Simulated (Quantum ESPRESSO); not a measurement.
# Strain and the band edges of RbLiH2 (invented, alpha-NaFeO2 type)

What does a small strain do to the gap and valleys of RbLiH2 (invented, alpha-NaFeO2 type)? The cell was relaxed beforehand at this level; its volume lies 2.2 % under that of the starting entry.

Method: DFT PBEsol, scalar-relativistic, plane waves, PseudoDojo norm-conserving pseudopotentials, in Quantum ESPRESSO 7.5.

## (1) Set-up

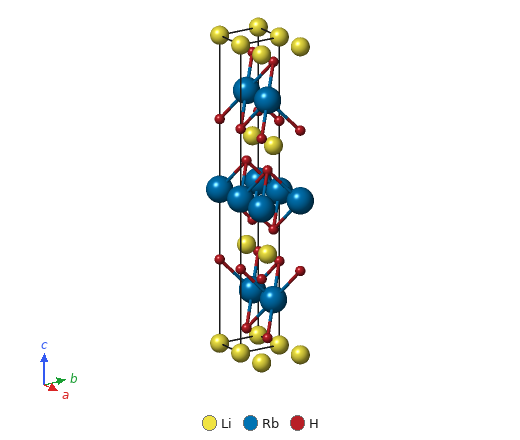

The cell as given, slightly off an axis (lithium yellow, rubidium blue, hydrogen red). 2×1×1 cells are drawn. This picture shows the conventional cell, with its axes. Bonds to atoms that aren't drawn are left out. Some periodic images of atoms are drawn too.

## (2) Ground state

The self-consistent density of the unstrained cell, on which its band runs build.

File scf.in:

```
&control
   calculation = 'scf'
   prefix = 'x'
   outdir = './tmp'
   pseudo_dir = './pseudo'
   tprnfor = .true.
   tstress = .true.
/
&system
   ibrav = 0
   nat = 4
   ntyp = 3
   ecutwfc = 74.0
   occupations = 'fixed'
   nbnd = 9
/
&electrons
   conv_thr = 1.0d-12
   mixing_beta = 0.7
   electron_maxstep = 100
/
ATOMIC_SPECIES
 Li      6.9400  Li.upf
 Rb     85.4678  Rb.upf
 H       1.0080  H.upf
CELL_PARAMETERS angstrom
     1.751177197    1.011042626    6.034478930
    -1.751177197    1.011042626    6.034478930
     0.000000000   -2.022085253    6.034478930
ATOMIC_POSITIONS crystal
 Li     0.000000000   0.000000000   0.000000000
 Rb     0.500000000   0.500000000   0.500000000
 H      0.272201237   0.272201237   0.272201237
 H      0.727798763   0.727798763   0.727798763
K_POINTS automatic
 9 9 9 0 0 0
```

Launch:

```bash
$ OMP_NUM_THREADS=1 mpirun -n 4 pw.x -nk 4 -in scf.in > scf.out
```

The log of the run:

```text
Program PWSCF v.7.5

     This program is part of the open-source Quantum ESPRESSO suite
     for quantum simulation of materials; please cite
         "P. Giannozzi et al., J. Phys.:Condens. Matter 21 395502 (2009);
         "P. Giannozzi et al., J. Phys.:Condens. Matter 29 465901 (2017);
         "P. Giannozzi et al., J. Chem. Phys. 152 154105 (2020);
     in publications or presentations arising from this work. More details at

     Message from routine setup:
[...]
SCF correction compared to forces is large: reduce conv_thr to get better values

     Computing stress (Cartesian axis) and pressure

          total   stress  (Ry/bohr**3)                   (kbar)     P=       -0.01
  -0.00000037  -0.00000000   0.00000000           -0.05       -0.00        0.00
   0.00000000  -0.00000037  -0.00000000            0.00       -0.05       -0.00
   0.00000000  -0.00000000   0.00000062            0.00       -0.00        0.09

     Writing all to output data dir ./tmp/x.save/ :
     XML data file, charge density, pseudopotentials, collected wavefunctions

   JOB DONE.
[key lines of the parts left out:]
!    total energy              =     -70.72856518 Ry
convergence has been achieved in  10 iterations
```

Elapsed: 54 s, on 4 MPI ranks of Arm Neoverse V1, shared host; peak memory 0.14 GiB; 3.6 min of CPU time.

This step gave:

```yaml
free_energy: -962.3112 eV
energy_per_atom: -240.5778 eV
volume_per_atom: 16.03 Å³
pressure: -3.33e-4 GPa
gap_on_the_ground_state_mesh: 2.504 eV
```

At this level the gap is 2.50 eV on the k-mesh of the self-consistent run, which can miss the band edges.

## (3) Curvature at the band edges

Central differences along 13 directions give the curvature at each extremum. Two step lengths are used, which the caption names.

File bands.in:

```
&control
  verbosity = 'high'
   calculation = 'bands'
   prefix = 'x'
   outdir = './tmp'
   pseudo_dir = './pseudo'
/
&system
  nbnd = 17
   ibrav = 0
   nat = 4
   ntyp = 3
   ecutwfc = 74.0
   occupations = 'fixed'
/
&electrons
  diago_full_acc = .true.
  diago_thr_init = 1.0d-9
   conv_thr = 1.0d-12
   mixing_beta = 0.7
   electron_maxstep = 100
/
ATOMIC_SPECIES
 Li      6.9400  Li.upf
 Rb     85.4678  Rb.upf
 H       1.0080  H.upf
CELL_PARAMETERS angstrom
     1.751177197    1.011042626    6.034478930
    -1.751177197    1.011042626    6.034478930
     0.000000000   -2.022085253    6.034478930
ATOMIC_POSITIONS crystal
 Li     0.000000000   0.000000000   0.000000000
 Rb     0.500000000   0.500000000   0.500000000
 H      0.272201237   0.272201237   0.272201237
 H      0.727798763   0.727798763   0.727798763
K_POINTS crystal
 265
   0.000000000 -0.500000000 -0.500000000 1
   0.011148340 -0.511148340 -0.500000000 1
   0.006436497 -0.493563503 -0.512872995 1
   0.038416686 -0.461583314 -0.461583314 1
   0.012434358 -0.503331776 -0.509102582 1
   0.003331776 -0.512434358 -0.490897418 1
   0.035047766 -0.480718368 -0.472835301 1
  -0.019281632 -0.535047766 -0.527164699 1
      [... 257 more points cut here ...]
```

Launch:

```bash
$ OMP_NUM_THREADS=1 mpirun -n 4 pw.x -nk 4 -in bands.in > bands.out
```

The log of the run:

```text
[banner, memory and clock lines left out]
Program PWSCF v.7.5

     Atomic positions and unit cell read from directory:
     ./tmp/x.save/

     Message from routine setup:
     using ibrav=0 with symmetry is DISCOURAGED, use correct ibrav instead

     G-vector sticks info

     bravais-lattice index     =            0
     lattice parameter (alat)  =      12.0267  a.u.
     unit-cell volume          =     432.6007 (a.u.)^3
     number of atoms/cell      =            4
     number of atomic types    =            3
     number of electrons       =        14.00
[...]
k = 0.9491 0.5246-0.3515 (  4639 PWs)   bands (ev):

   -41.6821 -23.8557  -9.1286  -7.8188  -7.8046   1.6267   1.8239   5.1857
[...]
15.1947

          k = 0.9086 0.5651-0.3515 (  4641 PWs)   bands (ev):

[...]
15.2448

          k = 0.9086 0.5246-0.3110 (  4640 PWs)   bands (ev):

[...]
15.2238

     [... levels at further points cut ...]
          k = 0.0175-0.0175-0.0175 (  4648 PWs)   bands (ev):

   -41.6846 -24.0931  -8.2140  -7.4521  -7.4499  -0.7458   2.2229   5.1972
     9.6312   9.6494  11.6779  11.8095  12.5828  12.5878  12.8401  14.1406
    14.1472

     XML data file, pseudopotentials, collected wavefunctions
```

It took 3.4 min on 4 MPI ranks; peak memory 0.11 GiB; 14 min of CPU time.

Numbers from this step:

```
gap                             : 2.477 eV
least direct gap at the extrema : 2.618 eV
```

Principal masses from central differences at 0.008 and 0.03 1/Å; none where several bands meet, where no mass tensor could be fitted or where the gap at the point is too small for a parabola; 0.04 and 0.08 1/Å away from Γ, extrapolated to zero step, since the plane-wave count jumps with k. Band extrema:

```tsv
band	point	k1	k2	k3	valleys in the zone	degeneracy	E - E_VBM (eV)	direct gap there (eV)	m1 (m_e)	m2 (m_e)	m3 (m_e)	DOS mass of one valley (m_e)	conductivity mass (m_e)	non-parabolicity (1/eV)
conduction	F	0	0.5	-0.5	3	1	2.477	3.374	0.397	0.477	4.63	0.957	0.621	-
conduction	Γ	0	0	0	1	1	2.493	2.963	0.349	0.502	0.502	0.444	0.438	-
conduction	L	0	0	-0.5	3	1	2.618	2.618	-	-	-	-	-	-
valence	L	0	0	-0.5	3	1	0	2.618	-	-	-	-	-	-
valence	Γ	0	0	0	1	1	-0.4698	2.963	-	-	-	-	-	-
```

The refined gap is 2.477 eV, 27 meV under the value on the ground-state mesh, which misses an extremum.

## (4) Ground state of the strained cell: uniform, +1 %

Uniform scaling of the cell gives the volume potentials and the stiffness against it.

The cell differs from the one that the last finished run ended in (a 6.364 → 6.428 Å, b 6.364 → 6.428 Å, c 6.364 → 6.428 Å).

File relax.in:

```
&control
   calculation = 'relax'
   prefix = 'x'
   outdir = './tmp'
   pseudo_dir = './pseudo'
   tprnfor = .true.
   tstress = .true.
   forc_conv_thr = 1.5d-04
   etot_conv_thr = 1.0d-06
   nstep = 40
/
&system
   ibrav = 0
   nat = 4
   ntyp = 3
   ecutwfc = 74.0
   occupations = 'fixed'
   nbnd = 9
/
&electrons
   conv_thr = 1.0d-10
   mixing_beta = 0.7
   electron_maxstep = 100
/
&ions
/
ATOMIC_SPECIES
 Li      6.9400  Li.upf
 Rb     85.4678  Rb.upf
 H       1.0080  H.upf
CELL_PARAMETERS angstrom
     1.768688969    1.021153053    6.094823719
    -1.768688969    1.021153053    6.094823719
     0.000000000   -2.042306105    6.094823719
ATOMIC_POSITIONS crystal
 Li     0.000000000   0.000000000   0.000000000
 Rb     0.500000000   0.500000000   0.500000000
 H      0.272201237   0.272201237   0.272201237
 H      0.727798763   0.727798763   0.727798763
K_POINTS automatic
 6 6 6 0 0 0
```

Launch:

```bash
$ OMP_NUM_THREADS=1 mpirun -n 4 pw.x -nk 4 -in relax.in > relax.out
```

The log of the run:

```text
[banner, memory and clock lines left out]
Program PWSCF v.7.5

     Message from routine setup:
     using ibrav=0 with symmetry is DISCOURAGED, use correct ibrav instead

     G-vector sticks info

     bravais-lattice index     =            0
     lattice parameter (alat)  =      12.1470  a.u.
     unit-cell volume          =     445.7089 (a.u.)^3
     number of atoms/cell      =            4
     number of atomic types    =            3
     number of electrons       =        14.00
[...]
bfgs converged in   8 scf cycles and   7 bfgs steps
     (criteria: energy <  1.0E-06 Ry, force <  1.5E-04 Ry/Bohr)

     End of BFGS Geometry Optimization

     Final energy             =     -70.7283373955 Ry

     File ./tmp/x.bfgs deleted, as requested
Begin final coordinates

ATOMIC_POSITIONS (crystal)
[...]
H                0.2716455433        0.2716455433        0.2716455433
H                0.7283544567        0.7283544567        0.7283544567
End final coordinates

     XML data file, charge density, pseudopotentials, collected wavefunctions
[key lines of the parts left out:]
!    total energy              =     -70.72833740 Ry
convergence has been achieved in   6 iterations
```

Run time: 1.7 min. Hardware: 4 MPI ranks; peak memory 0.17 GiB.

The steps of the relaxation:

```tsv
step	energy less that of the first step (eV)	largest force (eV/Å)
1	0.0000	0.0264
2	0.0000	0.0250
3	-0.0001	0.0234
4	-0.0001	0.0211
5	-0.0001	0.0176
6	-0.0002	0.0124
7	-0.0003	0.0045
8	-0.0003	0.0000
```

The atoms that moved most (Å):

```tsv
atom	dx	dy	dz	length
H4	0.000	0.000	0.010	0.010
H3	0.000	0.000	-0.010	0.010
```

From the first step to the last the energy fell by 0.000 eV, and the largest move was 0.010 Å (H3 and 1 other atom alike).

## (5) Strained cell: uniform, +1 %

The levels at the band extrema in this cell.

File bands.in:

```
&control
  verbosity = 'high'
   calculation = 'bands'
   prefix = 'x'
   outdir = './tmp'
   pseudo_dir = './pseudo'
/
&system
  nbnd = 14
   ibrav = 0
   nat = 4
   ntyp = 3
   ecutwfc = 74.0
   occupations = 'fixed'
/
&electrons
  diago_full_acc = .true.
  diago_thr_init = 1.0d-9
   conv_thr = 1.0d-10
   mixing_beta = 0.7
   electron_maxstep = 100
/
ATOMIC_SPECIES
 Li      6.9400  Li.upf
 Rb     85.4678  Rb.upf
 H       1.0080  H.upf
CELL_PARAMETERS angstrom
     1.768688969    1.021153053    6.094823719
    -1.768688969    1.021153053    6.094823719
     0.000000000   -2.042306105    6.094823719
ATOMIC_POSITIONS crystal
 Li     0.000000000   0.000000000   0.000000000
 Rb     0.500000000   0.500000000   0.500000000
 H      0.271645543   0.271645543   0.271645543
 H      0.728354457   0.728354457   0.728354457
K_POINTS crystal
 10
   0.000000000  0.500000000  0.500000000 1
   0.500000000  0.000000000  0.500000000 1
   0.500000000  0.500000000  0.000000000 1
   0.000000000  0.000000000  0.000000000 1
   0.000000000  0.000000000  0.500000000 1
   0.000000000  0.500000000  0.000000000 1
   0.500000000  0.000000000  0.000000000 1
   0.000000000  0.000000000  0.500000000 1
   0.000000000  0.500000000  0.000000000 1
   0.500000000  0.000000000  0.000000000 1
```

Launch:

```bash
$ OMP_NUM_THREADS=1 mpirun -n 4 pw.x -nk 4 -in bands.in > bands.out
```

The log of the run:

```text
[banner, memory and clock lines left out]
Program PWSCF v.7.5

     Atomic positions and unit cell read from directory:
     ./tmp/x.save/

     Message from routine setup:
     using ibrav=0 with symmetry is DISCOURAGED, use correct ibrav instead

     G-vector sticks info

     bravais-lattice index     =            0
     lattice parameter (alat)  =      12.1470  a.u.
     unit-cell volume          =     445.7089 (a.u.)^3
     number of atoms/cell      =            4
     number of atomic types    =            3
     number of electrons       =        14.00
[...]
k = 0.0000 1.0491 0.3515 (  4798 PWs)   bands (ev):

   -41.9696 -24.0468  -9.2491  -8.0223  -7.9971   1.4890   1.6307   4.9890
     7.2576   7.9063   9.7073  10.7346  11.0311  11.1495

          k = 0.0000 0.0000 0.0000 (  4741 PWs)   bands (ev):

   -41.9717 -24.2620  -8.3763  -7.6784  -7.6784  -0.8727   2.0002   4.9748
     9.4203   9.4203  11.4089  11.4332  12.2913  12.2913

     [... levels at further points cut ...]
          k = 0.9086 0.5246 0.1758 (  4804 PWs)   bands (ev):

   -41.9696 -24.0469  -9.2484  -8.0219  -7.9899   0.8216   2.4788   5.1446
     6.4901   7.5565   9.6609  10.9577  11.0998  13.4327

     XML data file, pseudopotentials, collected wavefunctions
```

Run time: 7.2 s. Hardware: 4 MPI ranks; peak memory 0.17 GiB.

From the highest filled level of the list; bands 1 to 7 are filled. Levels at the listed points:

```tsv
k1	k2	k3	band 5 (eV)	band 6 (eV)	band 7 (eV)	band 8 (eV)	band 9 (eV)	band 10 (eV)
0	0.5	0.5	-10.48	-0.9899	-0.8482	2.51	4.779	5.427
0.5	0	0.5	-10.48	-0.9899	-0.8482	2.51	4.779	5.427
0.5	0.5	0	-10.48	-0.9899	-0.8482	2.51	4.779	5.427
0	0	0	-10.16	-3.352	-0.4787	2.496	6.941	6.941
0	0	0.5	-10.47	-1.657	0	2.666	4.011	5.078
0	0.5	0	-10.47	-1.657	0	2.666	4.011	5.078
0.5	0	0	-10.47	-1.657	0	2.666	4.011	5.078
0	0	0.5	-10.47	-1.657	0	2.666	4.011	5.078
0	0.5	0	-10.47	-1.657	0	2.666	4.011	5.078
0.5	0	0	-10.47	-1.657	0	2.666	4.011	5.078
```

## (6) Ground state of the strained cell: uniform, -1 %

The opposite sign, so that central differences cancel the even orders.

The cell differs from the one that the last finished run ended in (a 6.428 → 6.301 Å, b 6.428 → 6.301 Å, c 6.428 → 6.301 Å).

Edit relax.in of step 4 so:

```diff
@@ -31,5 +31,5 @@
 CELL_PARAMETERS angstrom
-     1.768688969    1.021153053    6.094823719
-    -1.768688969    1.021153053    6.094823719
-     0.000000000   -2.042306105    6.094823719
+     1.733665425    1.000932200    5.974134141
+    -1.733665425    1.000932200    5.974134141
+     0.000000000   -2.001864400    5.974134141
 ATOMIC_POSITIONS crystal
```

Launch:

```bash
$ OMP_NUM_THREADS=1 mpirun -n 4 pw.x -nk 4 -in relax.in > relax.out
```

The log of the run:

```text
[banner, memory and clock lines left out]
Program PWSCF v.7.5

     Message from routine setup:
     using ibrav=0 with symmetry is DISCOURAGED, use correct ibrav instead

     G-vector sticks info

     bravais-lattice index     =            0
     lattice parameter (alat)  =      11.9064  a.u.
     unit-cell volume          =     419.7520 (a.u.)^3
     number of atoms/cell      =            4
     number of atomic types    =            3
     number of electrons       =        14.00
[...]
bfgs converged in   8 scf cycles and   7 bfgs steps
     (criteria: energy <  1.0E-06 Ry, force <  1.5E-04 Ry/Bohr)

     End of BFGS Geometry Optimization

     Final energy             =     -70.7282960878 Ry

     File ./tmp/x.bfgs deleted, as requested
Begin final coordinates

ATOMIC_POSITIONS (crystal)
[...]
H                0.2727681428        0.2727681428        0.2727681428
H                0.7272318572        0.7272318572        0.7272318572
End final coordinates

     XML data file, charge density, pseudopotentials, collected wavefunctions
[key lines of the parts left out:]
!    total energy              =     -70.72829609 Ry
convergence has been achieved in   6 iterations
```

The job ended after 1.8 min (4 MPI ranks; peak memory 0.17 GiB).

The steps of the relaxation:

```tsv
step	energy less that of the first step (eV)	largest force (eV/Å)
1	0.0000	0.0291
2	0.0000	0.0274
3	-0.0001	0.0255
4	-0.0001	0.0227
5	-0.0002	0.0184
6	-0.0002	0.0120
7	-0.0003	0.0025
8	-0.0003	0.0000
```

The atoms that moved most (Å):

```tsv
atom	dx	dy	dz	length
H3	0.000	0.000	0.010	0.010
H4	0.000	0.000	-0.010	0.010
```

Final coordinates:

```
Li Rb H
1.0
     1.73367    1.00093    5.97413
    -1.73367    1.00093    5.97413
     0.00000   -2.00186    5.97413
Li Rb H
1 1 2
Direct
  0.00000 0.00000 0.00000
  0.50000 0.50000 0.50000
  0.27277 0.27277 0.27277
  0.72723 0.72723 0.72723
```

From the first step to the last the energy fell by 0.000 eV, and the largest move was 0.010 Å (H3 and 1 other atom alike).

## (7) Strained cell: uniform, -1 %

Edit bands.in of step 5 so:

```diff
@@ -27,5 +27,5 @@
 CELL_PARAMETERS angstrom
-     1.768688969    1.021153053    6.094823719
-    -1.768688969    1.021153053    6.094823719
-     0.000000000   -2.042306105    6.094823719
+     1.733665425    1.000932200    5.974134141
+    -1.733665425    1.000932200    5.974134141
+     0.000000000   -2.001864400    5.974134141
 ATOMIC_POSITIONS crystal
@@ -33,4 +33,4 @@
  Rb     0.500000000   0.500000000   0.500000000
- H      0.271645543   0.271645543   0.271645543
- H      0.728354457   0.728354457   0.728354457
+ H      0.272768143   0.272768143   0.272768143
+ H      0.727231857   0.727231857   0.727231857
 K_POINTS crystal
```

Launch:

```bash
$ OMP_NUM_THREADS=1 mpirun -n 4 pw.x -nk 4 -in bands.in > bands.out
```

The log of the run:

```text
[banner, memory and clock lines left out]
Program PWSCF v.7.5

     Atomic positions and unit cell read from directory:
     ./tmp/x.save/

     Message from routine setup:
     using ibrav=0 with symmetry is DISCOURAGED, use correct ibrav instead

     G-vector sticks info

     bravais-lattice index     =            0
     lattice parameter (alat)  =      11.9064  a.u.
     unit-cell volume          =     419.7520 (a.u.)^3
     number of atoms/cell      =            4
     number of atomic types    =            3
     number of electrons       =        14.00
[...]
k = 0.0000 1.0491 0.3515 (  4532 PWs)   bands (ev):

   -41.3868 -23.6569  -9.0155  -7.6065  -7.6035   1.8329   1.9739   5.3629
     7.8412   8.3494  10.1827  11.2832  11.6774  11.8769

          k = 0.0000 0.0000 0.0000 (  4495 PWs)   bands (ev):

   -41.3896 -23.9209  -8.0488  -7.2108  -7.2108  -0.6195   2.4648   5.4141
     9.8783   9.8783  12.0056  12.1336  12.9156  12.9156

     [... levels at further points cut ...]
          k = 0.9086 0.5246 0.1758 (  4520 PWs)   bands (ev):

   -41.3868 -23.6569  -9.0146  -7.6060  -7.5941   1.1002   2.9233   5.4893
     6.8542   8.1738  10.1891  11.6888  11.7356  14.3073

     XML data file, pseudopotentials, collected wavefunctions
```

Elapsed: 7.5 s, on 4 MPI ranks; peak memory 0.17 GiB.

From the highest filled level of the list; bands 1 to 7 are filled. Levels at the listed points:

```tsv
k1	k2	k3	band 5 (eV)	band 6 (eV)	band 7 (eV)	band 8 (eV)	band 9 (eV)	band 10 (eV)
0	0.5	0.5	-10.53	-1.091	-0.9494	2.44	4.918	5.426
0.5	0	0.5	-10.53	-1.091	-0.9494	2.44	4.918	5.426
0.5	0.5	0	-10.53	-1.091	-0.9494	2.44	4.918	5.426
0	0	0	-10.13	-3.543	-0.4585	2.491	6.955	6.955
0	0	0.5	-10.52	-1.823	0	2.566	3.931	5.25
0	0.5	0	-10.52	-1.823	0	2.566	3.931	5.25
0.5	0	0	-10.52	-1.823	0	2.566	3.931	5.25
0	0	0.5	-10.52	-1.823	0	2.566	3.931	5.25
0	0.5	0	-10.52	-1.823	0	2.566	3.931	5.25
0.5	0	0	-10.52	-1.823	0	2.566	3.931	5.25
```

## (8) Ground state of the strained cell: along x, +1 %

A stretch along x gives the potentials and stresses for that axis.

The cell differs from the one that the last finished run ended in (a 6.301 → 6.369 Å, b 6.301 → 6.369 Å, c 6.301 → 6.364 Å, γ 31.9 → 32.2°).

Edit relax.in of step 6 so:

```diff
@@ -31,5 +31,5 @@
 CELL_PARAMETERS angstrom
-     1.733665425    1.000932200    5.974134141
-    -1.733665425    1.000932200    5.974134141
-     0.000000000   -2.001864400    5.974134141
+     1.768688969    1.011042626    6.034478930
+    -1.768688969    1.011042626    6.034478930
+     0.000000000   -2.022085253    6.034478930
 ATOMIC_POSITIONS crystal
```

Launch:

```bash
$ OMP_NUM_THREADS=1 mpirun -n 4 pw.x -nk 4 -in relax.in > relax.out
```

The log of the run:

```text
[banner, memory and clock lines left out]
Program PWSCF v.7.5

     Message from routine setup:
     using ibrav=0 with symmetry is DISCOURAGED, use correct ibrav instead

     G-vector sticks info

     bravais-lattice index     =            0
     lattice parameter (alat)  =      12.0359  a.u.
     unit-cell volume          =     436.9267 (a.u.)^3
     number of atoms/cell      =            4
     number of atomic types    =            3
     number of electrons       =        14.00
[...]
bfgs converged in  12 scf cycles and  11 bfgs steps
     (criteria: energy <  1.0E-06 Ry, force <  1.5E-04 Ry/Bohr)

     End of BFGS Geometry Optimization

     Final energy             =     -70.7285357109 Ry

     File ./tmp/x.bfgs deleted, as requested
Begin final coordinates

ATOMIC_POSITIONS (crystal)
[...]
H                0.2693698057        0.2693698057        0.2773377313
H                0.7306301943        0.7306301943        0.7226622687
End final coordinates

     XML data file, charge density, pseudopotentials, collected wavefunctions
[key lines of the parts left out:]
!    total energy              =     -70.72853571 Ry
convergence has been achieved in   5 iterations
```

It took 4.6 min on 4 MPI ranks; peak memory 0.17 GiB; 19 min of CPU time.

Relaxation path:

```tsv
step	energy less that of the first step (eV)	largest force (eV/Å)
1	0.0000	0.0180
2	0.0000	0.0176
3	0.0000	0.0171
4	0.0000	0.0164
5	-0.0001	0.0153
6	-0.0001	0.0138
7	-0.0002	0.0115
8	-0.0002	0.0083
9	-0.0003	0.0046
10	-0.0003	0.0042
11	-0.0003	0.0040
12	-0.0003	0.0036
```

The atoms that moved most (Å):

```tsv
atom	dx	dy	dz	length
H4	0.000	0.016	0.003	0.016
H3	0.000	-0.016	-0.003	0.016
```

The relaxed structure:

```
CELL_PARAMETERS angstrom
1.76869 1.01104 6.03448
-1.76869 1.01104 6.03448
0.00000 -2.02209 6.03448
ATOMIC_POSITIONS crystal
Li 0.00000 0.00000 0.00000
Rb 0.50000 0.50000 0.50000
H 0.26937 0.26937 0.27734
H 0.73063 0.73063 0.72266
```

First to last step the energy falls by 0.000 eV; the largest move, 0.016 Å, is that of H3 and 1 other atom alike.

[end of part 1 of 3]

[Launcher and loader lines and one remark on files are left out of these logs.]

[Logs are printed without paths, hosts, clocks, repeated set-up lines and the standing remarks that a program may print on its own settings, such as how far it seeks lower states.]

[Hosts, paths, dates, database ids (printed as entryN), source tags and the programs' standing remarks are cut or masked in the printed files.]
